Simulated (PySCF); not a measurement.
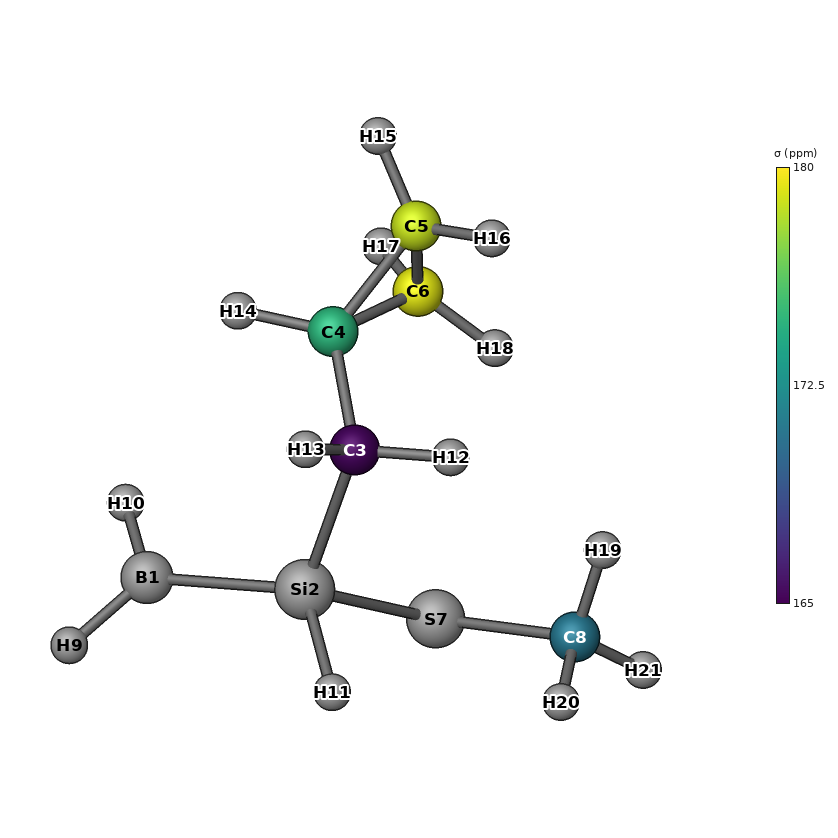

Atoms are coloured by their isotropic NMR shieldings (C only, the others grey). The geometry was computed by an optimisation with GFN2-xTB. No frequency run is at hand to confirm it as a minimum. Properties computed with GIAO PBE0/pcSseg-1 NMR shielding, non-relativistic, gas phase (PySCF 2.14.0).

Give the isotropic NMR shieldings of the C atoms atom by atom.

```json
{"atom": "C3", "σ (ppm)": "165.3"}
{"atom": "C4", "σ (ppm)": "174.8"}
{"atom": "C5", "σ (ppm)": "178.7"}
{"atom": "C6", "σ (ppm)": "179.2"}
{"atom": "C8", "σ (ppm)": "171.0"}
```

The geometry is semi-empirical. Around B, Si such bond lengths and angles can be off by a tenth of an ångström or more and by several degrees, and values that hang on the shape move with them.

The PBE0/pcSseg-1 NMR shielding run behind this (21 atoms in its input) needed 91 s of wall time on one thread of Arm Neoverse N1, with a peak memory of 0.96 GiB. The host was shared with other jobs.
